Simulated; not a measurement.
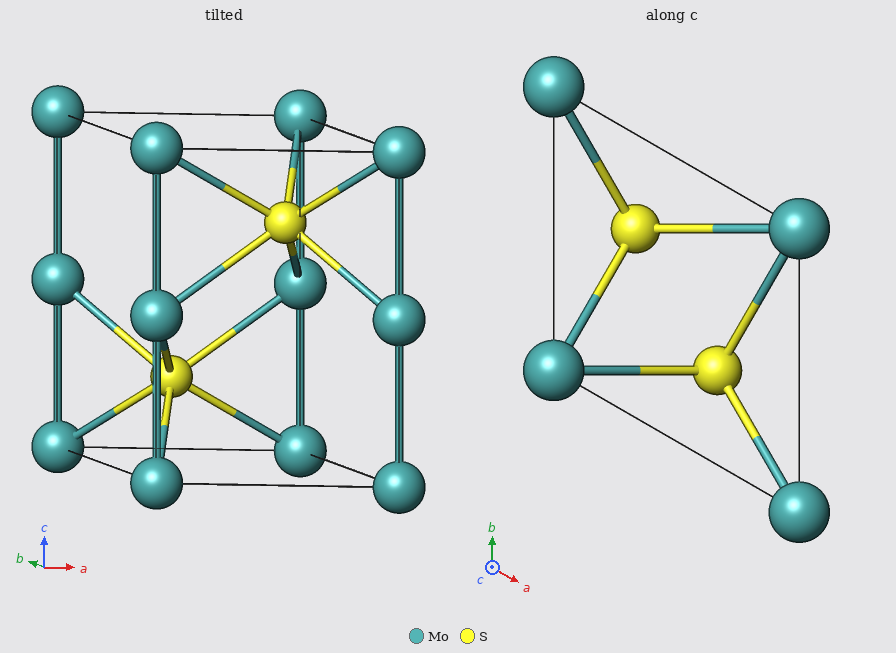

An orthographic ball-and-stick view of the structure, slightly off an axis and along the c axis. The conventional unit cell is outlined; an atom on or near a face, edge or corner is repeated at each equivalent position.

MoS, nickel arsenide (NiAs) type, space group P6_3/mmc (No. 194), a = 3.742 Å, b = 3.742 Å, c = 5.211 Å, α = 90.00°, β = 90.00°, γ = 120.00°. The structure comes from a structure type filled with these elements by a generator (whether the compound takes this form wasn't checked). Earlier steps of the study, as a rule a relaxation of our own, may have changed the cell and positions, so they can lie some per cent off the listed ones. A calculation with the program used it as input.

This one geometry was computed with an electronic-structure code (DFT, plane waves, PAW) at four levels of theory: LDA, r2SCAN, PBEsol and PBE with spin-orbit coupling.

Which level gives the highest pressure at this volume, and what does that say about its equilibrium volume?

Highest: r2SCAN (1.3 GPa), which points to the largest equilibrium volume. Lowest, with the smallest volume: LDA (-9.7 GPa). Levels within 0.5 GPa of each other can't be told apart.

How does the band gap change with the level of theory?

All levels give a metal.

Collect the results in a table.

| level | cutoff (eV) | k-mesh of the run's cell | gap (eV) | pressure (GPa) | absolute moment (μB/atom) |
| --- | --- | --- | --- | --- | --- |
| LDA | 420 | 10×10×6 | metal | -9.7 | 0.00 |
| r2SCAN | 500 | 10×10×6 | metal | 1.3 | 0.50 |
| PBEsol | 420 | 10×10×6 | metal | -6.5 | 0.00 |
| PBE with spin-orbit coupling | 420 | 10×10×6 | metal | 0.0 | 0.00 |

Gaps are taken on the k-mesh, the band path or extra points of each run.

Wall-clock times with 4 atoms in the input: LDA single point, 5.8 s; PBEsol single point, 6.1 s; PBE single point with spin-orbit coupling, 94 s; r2SCAN single point, 2.8 min. They ran on 2 threads of Arm Neoverse V1. Launch command: `dft run input.yaml --threads 2 --pin off --max-ram 2662MiB --backend cpu --events-out ev --progress --plain --runs-dir out`. The times give a sense of scale, and aren't a controlled comparison. The hosts were shared, and the program was a development build.
